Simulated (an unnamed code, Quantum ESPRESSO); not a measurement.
## Quantum ESPRESSO and the unnamed code on the carriers of Ag3SF (invented, antiperovskite type)

Wanted: the same band-edge quantities of Ag3SF (invented, antiperovskite type) from two programs at one cell.

Program: Quantum ESPRESSO 7.5 and the unnamed code. Level of theory: DFT PBEsol, scalar-relativistic, plane waves, GBRV ultrasoft pseudopotentials, in the first sound run; inputs show where later runs differ. Results are calculated unless marked as measured.

### Step 1. Set-up

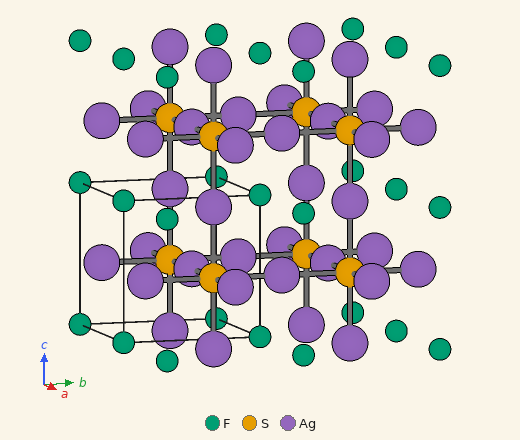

Start, viewed slightly off an axis; fluorine teal, sulfur orange, silver purple. 2×2×2 cells are drawn. Some periodic images of atoms are drawn too.

### Step 2. Ground state, Quantum ESPRESSO

The self-consistent density of the unstrained cell, on which its band runs build.

scf.in

```
&control
   calculation = 'scf'
   prefix = 'x'
   outdir = './tmp'
   pseudo_dir = './pseudo'
   tprnfor = .true.
   tstress = .true.
/
&system
   ibrav = 0
   nat = 5
   ntyp = 3
   ecutwfc = 45.0
   ecutrho = 270.0
   occupations = 'smearing'
   smearing = 'mv'
   degauss = 0.02
/
&electrons
   conv_thr = 1.0d-12
   mixing_beta = 0.7
   electron_maxstep = 100
/
ATOMIC_SPECIES
 F      18.9984  F.upf
 S      32.0600  S.upf
 Ag    107.8682  Ag.upf
CELL_PARAMETERS angstrom
     4.643419268    0.000000000    0.000000000
     0.000000000    4.643419268    0.000000000
     0.000000000    0.000000000    4.643419268
ATOMIC_POSITIONS crystal
 F      0.000000000   0.000000000   0.000000000
 S      0.500000000   0.500000000   0.500000000
 Ag     0.500000000   0.500000000   0.000000000
 Ag     0.500000000   0.000000000   0.500000000
 Ag     0.000000000   0.500000000   0.500000000
K_POINTS automatic
 6 6 6 0 0 0
```

Run with:

```
> OMP_NUM_THREADS=1 mpirun -n 4 pw.x -nk 4 -in scf.in > scf.out
```

Log:

```text
Program PWSCF v.7.5

     This program is part of the open-source Quantum ESPRESSO suite
     for quantum simulation of materials; please cite
         "P. Giannozzi et al., J. Phys.:Condens. Matter 21 395502 (2009);
         "P. Giannozzi et al., J. Phys.:Condens. Matter 29 465901 (2017);
         "P. Giannozzi et al., J. Chem. Phys. 152 154105 (2020);
     in publications or presentations arising from this work. More details at

     Message from routine setup:
     using ibrav=0 with symmetry is DISCOURAGED, use correct ibrav instead

     G-vector sticks info
     --------------------
     sticks:   dense  smooth     PW     G-vecs:    dense   smooth      PW
     Sum        1649    1101    333                50685    27609    4457

     Using Slab Decomposition

     bravais-lattice index     =            0
     lattice parameter (alat)  =       8.7748  a.u.
     unit-cell volume          =     675.6321 (a.u.)^3
     number of atoms/cell      =            5
     number of atomic types    =            3
     number of electrons       =        70.00
     number of Kohn-Sham states=           42
     kinetic-energy cutoff     =      45.0000  Ry
     charge density cutoff     =     270.0000  Ry
     scf convergence threshold =      1.0E-12
     mixing beta               =       0.7000
     number of iterations used =            8  plain     mixing
     Exchange-correlation= SLA  PW   PSX  PSC
                           (   1   4  10   8   0   0   0)

     celldm(1)=   8.774791  celldm(2)=   0.000000  celldm(3)=   0.000000
     celldm(4)=   0.000000  celldm(5)=   0.000000  celldm(6)=   0.000000

     crystal axes: (cart. coord. in units of alat)
               a(1) = (   1.000000   0.000000   0.000000 )
               a(2) = (   0.000000   1.000000   0.000000 )
               a(3) = (   0.000000   0.000000   1.000000 )

     reciprocal axes: (cart. coord. in units 2 pi/alat)
               b(1) = (  1.000000  0.000000  0.000000 )
               b(2) = (  0.000000  1.000000  0.000000 )
               b(3) = (  0.000000  0.000000  1.000000 )

     PseudoPot. # 1 for F  read from file:
     ./pseudo/F.upf
     Pseudo is Ultrasoft, Zval =  7.0
     Using radial grid of  799 points,  4 beta functions with:
                l(1) =   0
                l(2) =   0
                l(3) =   1
                l(4) =   1
     Q(r) pseudized with  8 coefficients,  rinner =    0.950   0.950   0.950

     PseudoPot. # 2 for S  read from file:
     ./pseudo/S.upf
     Pseudo is Ultrasoft + core correction, Zval =  6.0
     Using radial grid of  907 points,  6 beta functions with:
                l(1) =   0
                l(2) =   0
                l(3) =   1
                l(4) =   1
                l(5) =   2
                l(6) =   2
     Q(r) pseudized with  8 coefficients,  rinner =    1.300   1.300   1.300
                                                       1.300   1.300

     PseudoPot. # 3 for Ag read from file:
     ./pseudo/Ag.upf
     Pseudo is Ultrasoft + core correction, Zval = 19.0
     Using radial grid of  887 points,  6 beta functions with:
                l(1) =   0
                l(2) =   0
                l(3) =   1
                l(4) =   1
                l(5) =   2
                l(6) =   2
     Q(r) pseudized with  6 coefficients,  rinner =    1.300   1.300   1.300
                                                       1.300   1.300

     atomic species   valence    mass     pseudopotential
     F                 7.00    18.99840     F ( 1.00)
     S                 6.00    32.06000     S ( 1.00)
     Ag               19.00   107.86820     Ag( 1.00)

     48 Sym. Ops., with inversion, found

   Cartesian axes

     site n.     atom                  positions (alat units)
         1        F      tau(   1) = (   0.0000000   0.0000000   0.0000000  )
         2        S      tau(   2) = (   0.5000000   0.5000000   0.5000000  )
         3        Ag     tau(   3) = (   0.5000000   0.5000000   0.0000000  )
         4        Ag     tau(   4) = (   0.5000000   0.0000000   0.5000000  )
         5        Ag     tau(   5) = (   0.0000000   0.5000000   0.5000000  )

     number of k points=    20  Marzari-Vanderbilt smearing, width (Ry)=  0.0200
                       cart. coord. in units 2pi/alat
        k(    1) = (   0.0000000   0.0000000   0.0000000), wk =   0.0092593
        k(    2) = (   0.0000000   0.0000000   0.1666667), wk =   0.0555556
        k(    3) = (   0.0000000   0.0000000   0.3333333), wk =   0.0555556
        k(    4) = (   0.0000000   0.0000000  -0.5000000), wk =   0.0277778
        k(    5) = (   0.0000000   0.1666667   0.1666667), wk =   0.1111111
        k(    6) = (   0.0000000   0.1666667   0.3333333), wk =   0.2222222
        k(    7) = (   0.0000000   0.1666667  -0.5000000), wk =   0.1111111
        k(    8) = (   0.0000000   0.3333333   0.3333333), wk =   0.1111111
        k(    9) = (   0.0000000   0.3333333  -0.5000000), wk =   0.1111111
        k(   10) = (   0.0000000  -0.5000000  -0.5000000), wk =   0.0277778
        k(   11) = (   0.1666667   0.1666667   0.1666667), wk =   0.0740741
        k(   12) = (   0.1666667   0.1666667   0.3333333), wk =   0.2222222
        k(   13) = (   0.1666667   0.1666667  -0.5000000), wk =   0.1111111
        k(   14) = (   0.1666667   0.3333333   0.3333333), wk =   0.2222222
        k(   15) = (   0.1666667   0.3333333  -0.5000000), wk =   0.2222222
        k(   16) = (   0.1666667  -0.5000000  -0.5000000), wk =   0.0555556
        k(   17) = (   0.3333333   0.3333333   0.3333333), wk =   0.0740741
        k(   18) = (   0.3333333   0.3333333  -0.5000000), wk =   0.1111111
        k(   19) = (   0.3333333  -0.5000000  -0.5000000), wk =   0.0555556
        k(   20) = (  -0.5000000  -0.5000000  -0.5000000), wk =   0.0092593

     Dense  grid:    50685 G-vectors     FFT dimensions: (  45,  45,  45)

     Smooth grid:    27609 G-vectors     FFT dimensions: (  40,  40,  40)

     Initial potential from superposition of free atoms

     starting charge      68.4998, renormalised to      70.0000
     Starting wfcs are   47 randomized atomic wfcs

     per-process dynamical memory:    50.4 Mb

     Self-consistent Calculation

     iteration #  1     ecut=    45.00 Ry     beta= 0.70
     Davidson diagonalization with overlap
     ethr =  1.00E-02,  avg # of iterations =  3.0

     total energy              =    -956.53100895 Ry
     estimated scf accuracy    <       4.40868503 Ry

     iteration #  2     ecut=    45.00 Ry     beta= 0.70
     Davidson diagonalization with overlap
     ethr =  6.30E-03,  avg # of iterations =  2.0

[...]
iteration #  8     ecut=    45.00 Ry     beta= 0.70
     Davidson diagonalization with overlap
     ethr =  2.99E-06,  avg # of iterations =  6.3

     total energy              =    -959.08729740 Ry
     estimated scf accuracy    <       0.00050921 Ry

     iteration #  9     ecut=    45.00 Ry     beta= 0.70
     Davidson diagonalization with overlap
     ethr =  7.27E-07,  avg # of iterations =  1.1

     total energy              =    -959.08724674 Ry
     estimated scf accuracy    <       0.00021751 Ry

     iteration # 10     ecut=    45.00 Ry     beta= 0.70
     Davidson diagonalization with overlap
     ethr =  3.11E-07,  avg # of iterations =  2.0

     total energy              =    -959.08727600 Ry
     estimated scf accuracy    <       0.00000325 Ry

     iteration # 11     ecut=    45.00 Ry     beta= 0.70
     Davidson diagonalization with overlap
     ethr =  4.65E-09,  avg # of iterations =  3.0

     total energy              =    -959.08727134 Ry
     estimated scf accuracy    <       0.00001808 Ry

     iteration # 12     ecut=    45.00 Ry     beta= 0.70
     Davidson diagonalization with overlap
     ethr =  4.65E-09,  avg # of iterations =  2.2

     total energy              =    -959.08727436 Ry
     estimated scf accuracy    <          6.8E-09 Ry

     iteration # 13     ecut=    45.00 Ry     beta= 0.70
     Davidson diagonalization with overlap
     ethr =  9.74E-12,  avg # of iterations =  5.0

     total energy              =    -959.08727437 Ry
     estimated scf accuracy    <          4.1E-09 Ry

     iteration # 14     ecut=    45.00 Ry     beta= 0.70
     Davidson diagonalization with overlap
     ethr =  5.82E-12,  avg # of iterations =  2.0

     total energy              =    -959.08727437 Ry
     estimated scf accuracy    <       0.00000001 Ry

     iteration # 15     ecut=    45.00 Ry     beta= 0.70
     Davidson diagonalization with overlap
     ethr =  5.82E-12,  avg # of iterations =  2.0

     total energy              =    -959.08727437 Ry
     estimated scf accuracy    <          1.5E-10 Ry

     iteration # 16     ecut=    45.00 Ry     beta= 0.70
     Davidson diagonalization with overlap
     ethr =  2.14E-13,  avg # of iterations =  2.5

     total energy              =    -959.08727437 Ry
     estimated scf accuracy    <          7.6E-12 Ry

     iteration # 17     ecut=    45.00 Ry     beta= 0.70
     Davidson diagonalization with overlap
     ethr =  1.00E-13,  avg # of iterations =  1.1

     End of self-consistent calculation

          k = 0.0000 0.0000 0.0000 (  3407 PWs)   bands (ev):

   -82.5468 -82.5443 -82.5443 -46.2637 -46.2637 -46.2637 -45.9789 -45.9789
   -45.9789 -45.9766 -45.9766 -45.9766 -10.9273  -6.2963   3.8470   3.8470
     3.8470   4.3383   4.3383   4.3383   4.5146   4.5146   4.7661   4.7661
     5.0517   5.4166   5.4166   5.4166   5.6761   5.6761   5.6761   5.8580
     7.3088   7.3088   7.3088   9.7714  11.8813  11.8813  15.9186  15.9186
    15.9186  18.1026

          k = 0.0000 0.0000 0.1667 (  3451 PWs)   bands (ev):

   -82.5466 -82.5444 -82.5443 -46.2639 -46.2637 -46.2637 -45.9793 -45.9789
   -45.9789 -45.9769 -45.9769 -45.9768 -10.9261  -6.2156   3.0408   3.6391
     3.6391   3.8609   4.4250   4.4250   4.5181   4.7607   4.8360   5.0478
     5.3998   5.4034   5.4034   5.5141   5.6761   5.8047   5.8786   5.8786
     7.3135   7.3483   7.3483  10.1648  11.9456  12.0555  15.8040  15.8040
    15.9458  17.1568

          k = 0.0000 0.0000 0.3333 (  3451 PWs)   bands (ev):

   -82.5463 -82.5448 -82.5443 -46.2638 -46.2637 -46.2637 -45.9795 -45.9786
   -45.9786 -45.9775 -45.9775 -45.9768 -10.9237  -6.0425   1.9043   3.3705
     3.3705   3.8897   4.4822   4.4822   4.5244   4.7080   5.0120   5.1914
     5.3653   5.3662   5.3662   5.6630   5.6763   5.9637   6.2838   6.2838
     7.3162   7.4207   7.4207  10.5209  12.1041  12.9041  15.3988  15.3988
    15.9564  16.4252

          k = 0.0000 0.0000-0.5000 (  3450 PWs)   bands (ev):

   -82.5460 -82.5451 -82.5443 -46.2638 -46.2636 -46.2636 -45.9794 -45.9782
[...]
15.4681  16.5313

          k = 0.0000 0.1667 0.1667 (  3465 PWs)   bands (ev):

[...]
16.2570  16.5480

          k = 0.0000 0.1667 0.3333 (  3447 PWs)   bands (ev):

[...]
16.0155  16.1472

          k = 0.0000 0.1667-0.5000 (  3438 PWs)   bands (ev):

[...]
16.0325  16.4329

          k = 0.0000 0.3333 0.3333 (  3437 PWs)   bands (ev):

[...]
15.3908  16.1371

          k = 0.0000 0.3333-0.5000 (  3442 PWs)   bands (ev):

[...]
15.2459  16.5626

          k = 0.0000-0.5000-0.5000 (  3468 PWs)   bands (ev):

[...]
14.9010  17.3552

          k = 0.1667 0.1667 0.1667 (  3440 PWs)   bands (ev):

[...]
15.1004  17.2776

          k = 0.1667 0.1667 0.3333 (  3438 PWs)   bands (ev):

[...]
14.9331  17.4506

          k = 0.1667 0.1667-0.5000 (  3458 PWs)   bands (ev):

[...]
15.3115  17.6789

          k = 0.1667 0.3333 0.3333 (  3445 PWs)   bands (ev):

[...]
14.3333  17.6941

          k = 0.1667 0.3333-0.5000 (  3448 PWs)   bands (ev):

[...]
15.4438  17.5012

          k = 0.1667-0.5000-0.5000 (  3432 PWs)   bands (ev):

[...]
15.5109  17.5327

          k = 0.3333 0.3333 0.3333 (  3452 PWs)   bands (ev):

[...]
13.9154  19.0298

          k = 0.3333 0.3333-0.5000 (  3424 PWs)   bands (ev):

[...]
15.7210  17.3304

          k = 0.3333-0.5000-0.5000 (  3452 PWs)   bands (ev):

[...]
1.3818   4.7309   4.7309   4.7593   4.7593   4.8125   4.8262   4.8459
     5.4946   5.5792   5.5905   5.5905   5.6540   6.7896   6.7896   7.0638
     7.9752   8.1169   8.1169  11.2584  12.0326  12.0326  13.6914  15.8357
    15.8357  17.2228

          k =-0.5000-0.5000-0.5000 (  3448 PWs)   bands (ev):

   -82.5451 -82.5451 -82.5451 -46.2879 -46.2518 -46.2518 -45.9876 -45.9876
   -45.9876 -45.9689 -45.9689 -45.9689 -10.9180  -5.1388   0.9886   0.9886
     0.9886   4.7557   4.7557   4.7557   4.7749   4.7749   4.7749   4.8283
     5.5760   5.5760   5.7221   5.7221   5.7221   6.9000   6.9000   6.9000
     8.1135   8.1135   8.1135  11.4747  11.4747  11.4747  15.9645  15.9645
    15.9645  16.9818

     the Fermi energy is     9.2201 ev

!    total energy              =    -959.08727437 Ry
     estimated scf accuracy    <          8.3E-13 Ry
     smearing contrib. (-TS)   =       0.00000007 Ry
     internal energy E=F+TS    =    -959.08727444 Ry

     The total energy is F=E-TS. E is the sum of the following terms:
     one-electron contribution =    -575.66693248 Ry
     hartree contribution      =     309.82419929 Ry
     xc contribution           =    -103.65354455 Ry
     ewald contribution        =    -589.59099670 Ry

     convergence has been achieved in  17 iterations

     Forces acting on atoms (cartesian axes, Ry/au):

     atom    1 type  1   force =     0.00000000    0.00000000    0.00000000
     atom    2 type  2   force =     0.00000000    0.00000000    0.00000000
     atom    3 type  3   force =     0.00000000    0.00000000    0.00000000
     atom    4 type  3   force =     0.00000000    0.00000000    0.00000000
     atom    5 type  3   force =     0.00000000    0.00000000    0.00000000

     Total force =     0.000000     Total SCF correction =     0.000000

     Computing stress (Cartesian axis) and pressure

          total   stress  (Ry/bohr**3)                   (kbar)     P=       -0.02
  -0.00000011   0.00000000   0.00000000           -0.02        0.00        0.00
   0.00000000  -0.00000011   0.00000000            0.00       -0.02        0.00
   0.00000000   0.00000000  -0.00000011            0.00        0.00       -0.02

     Writing all to output data dir ./tmp/x.save/ :
     XML data file, charge density, pseudopotentials, collected wavefunctions

   JOB DONE.
```

The job ended after 26 s (4 MPI ranks of Arm Neoverse V1, shared host; peak memory 0.13 GiB; 1.8 min of CPU time).

Numbers from this step:

| Item | Value |
| --- | --- |
| free energy | -13049.0471 eV |
| energy per atom | -2609.8094 eV |
| volume per atom | 20.02 Å³ |
| pressure | -0.002 GPa |
| gap on the ground-state mesh | 1.626 eV |

At this level the gap is 1.63 eV on the k-mesh of the self-consistent run, which can miss the band edges.

[end of part 1 of 4]

[Launcher and loader lines and one remark on files are left out of these logs.]

[Logs are printed without paths, hosts, clocks, repeated set-up lines and the standing remarks that a program may print on its own settings, such as how far it seeks lower states.]

[Hosts, paths, dates, database ids (printed as entryN), source tags and the programs' standing remarks are cut or masked in the printed files.]
